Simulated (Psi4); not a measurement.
## How methods differ on SnH4O3 (SMILES [OH][SnH]([OH])[OH])

SnH4O3 has 8 atoms, charge 0, and is taken as a singlet. As SMILES, `[OH][SnH]([OH])[OH]`. The shape was relaxed beforehand at PBE0/def2-TZVP. This is one conformer, not always the lowest.

```xyz
8

O    -1.1705    0.9846   -0.9782
Sn    0.0256    0.2362    0.3728
O     1.7763    0.0089   -0.4617
O    -0.6267   -1.5637    0.7614
H    -0.7582    1.0212   -1.8455
H     0.1001    1.2159    1.7484
H     1.9721   -0.9168   -0.6306
H    -1.4062   -1.7827    0.2435
```

Quantity: the dipole moment, in D. The values are calculated.

```json
{"level": "PBE-D4/def2-TZVPP (density fitting, core potential)", "kind": "GGA", "program": "Psi4", "value (D)": "0.67", "CPU time": "38 s"}
{"level": "r2SCAN-D4/def2-TZVPP (density fitting, core potential)", "kind": "meta-GGA", "program": "Psi4", "value (D)": "0.64", "CPU time": "81 s"}
{"level": "B3LYP-D4/def2-TZVPP (density fitting, core potential)", "kind": "global hybrid", "program": "Psi4", "value (D)": "0.62", "CPU time": "30 s"}
{"level": "PBE0-D4/def2-TZVPP (density fitting, core potential)", "kind": "global hybrid", "program": "Psi4", "value (D)": "0.61", "CPU time": "31 s"}
{"level": "wB97M-V/def2-TZVPP (density fitting, core potential)", "kind": "range-separated hybrid", "program": "Psi4", "value (D)": "0.59", "CPU time": "88 s"}
```

The values span 0.59 to 0.67 D. Magnitudes only. Times are those of the runs behind each value, whatever else they computed, on shared processors: orders of magnitude only.

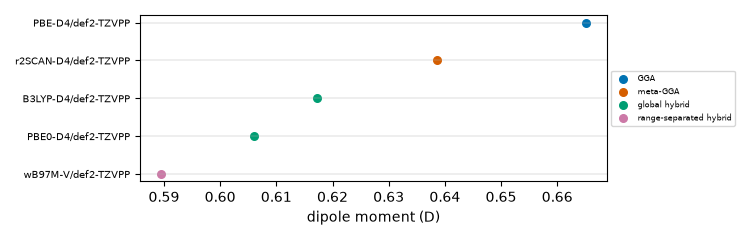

The values of the table, level by level.

Hardware used for the timed runs behind this: 2 threads of Intel Xeon 6975P-C (Granite Rapids). The hosts were shared with other jobs.
